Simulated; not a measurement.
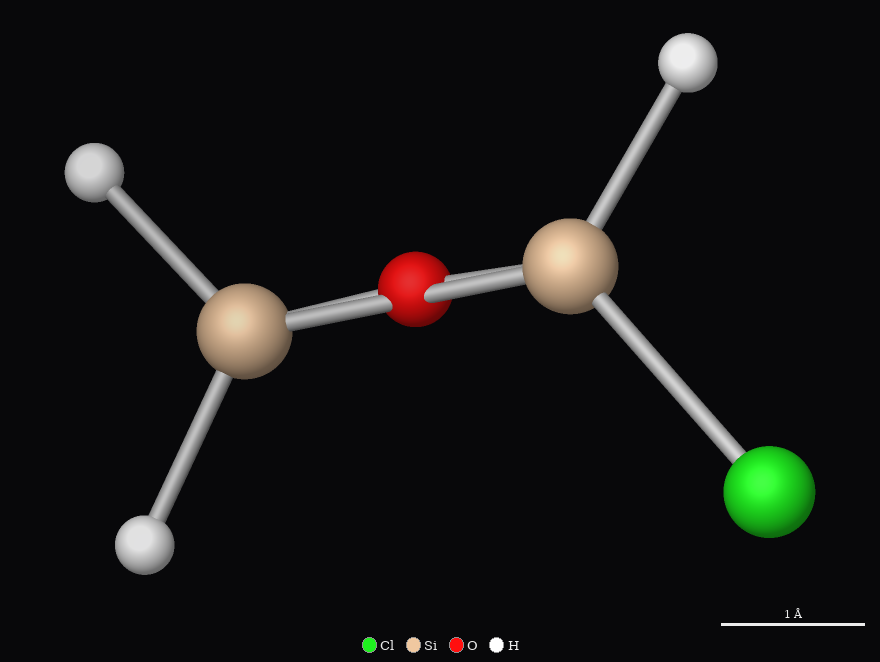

The structure as it stands in the input.

Input file:

```yaml
crystal:
  periodic: [false, false, false]
  atoms:
    - {symbol: Cl, position_ang: [-1.300901, -2.735852, 0.212799]}
    - {symbol: Si, position_ang: [-0.058213, -0.996468, -0.596209]}
    - {symbol: O, position_ang: [0.004905, 0.141356, -0.170542]}
    - {symbol: Si, position_ang: [0.191497, 1.151700, 0.553925]}
    - {symbol: H, position_ang: [0.599383, -1.492197, -2.027424]}
    - {symbol: H, position_ang: [-0.529167, 1.499598, 2.008181]}
    - {symbol: H, position_ang: [1.092496, 2.431863, 0.019271]}
basis:
  gaussian: {orbitals: def2-SVP}
hamiltonian: {xc: pbe, dispersion: d4}
relax: {f_tol: 0.03, max_steps: 250}
```

Command:

```sh
dft run in.yaml --threads 2 --pin off --events-out ev --progress --plain --max-ram 4352MiB
```

What the program printed (its end):

```
mean field -30348.15293033 eV, -1115.2740494728 hartree, gradient 1.7e-5 eV, S^2 0.000000; 2 other end points of the search recorded, 0 dependent functions left out
the calculation of the forces begins
reference -30348.15296408 eV, -1115.2740507129 hartree; 28, 28 occupied and 55, 55 virtual orbitals, 904 factors
Total energy: -30348.35721065 eV, -1115.2815566359 hartree
Atom 0 at    -1.286749    -2.209004     0.399031 Å, force    -0.000666    -0.000064    -0.009725 eV/Å
Atom 1 at     0.408254    -1.500438    -0.635357 Å, force     0.016194     0.002992     0.009141 eV/Å
Atom 2 at     0.429173     0.176776    -0.412725 Å, force    -0.006314     0.002473    -0.003116 eV/Å
Atom 3 at    -0.071255     1.512403     0.438361 Å, force    -0.000463    -0.003216    -0.003630 eV/Å
Atom 4 at     0.083234    -1.658948    -2.110401 Å, force    -0.011020    -0.003303     0.002485 eV/Å
Atom 5 at    -0.614531     1.165913     1.802231 Å, force    -0.004225    -0.000923     0.005767 eV/Å
Atom 6 at     1.051875     2.513298     0.518862 Å, force     0.006494     0.002042    -0.000922 eV/Å
Dipole moment:     0.096292     0.324506     0.022113 e Å
```

The calculation behind this (7 atoms in its input) took 25 s (wall time) on 2 threads of Arm Neoverse V2. The host was shared, so the time is rough. The program was a development build.
